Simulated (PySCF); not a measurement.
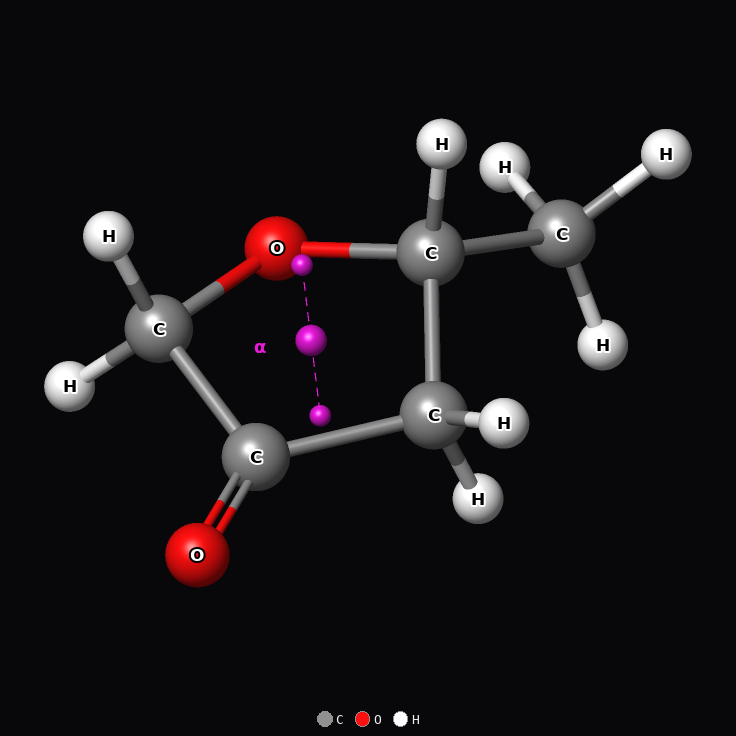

The small points mark where nucleus-independent chemical shifts (NICS) were computed: at the centre of each lettered ring and 1 Å above and below it. Geometry: a frame of a GFN2-xTB molecular-dynamics simulation, not a minimum. Properties computed with GIAO PBE0/pcSseg-1 NMR shielding, non-relativistic, gas phase (PySCF 2.14.0).

Give NICS(0), NICS(1) and the out-of-plane component NICS(1)zz for each ring (means of the two sides).

| ring | members | NICS(0) | NICS(1) | NICS(1)zz |
| --- | --- | --- | --- | --- |
| α | C4O | −0.9 | −2.3 | −3.7 |

Values in ppm.

Question. What do the values say about the ring currents?

Answer. Ring α: weak, as in a non-aromatic ring. NICS is one index among several.

Time and hardware: the PBE0/pcSseg-1 NMR shielding run behind this (15 atoms in its input) took 54 s on one thread (processor not recorded).
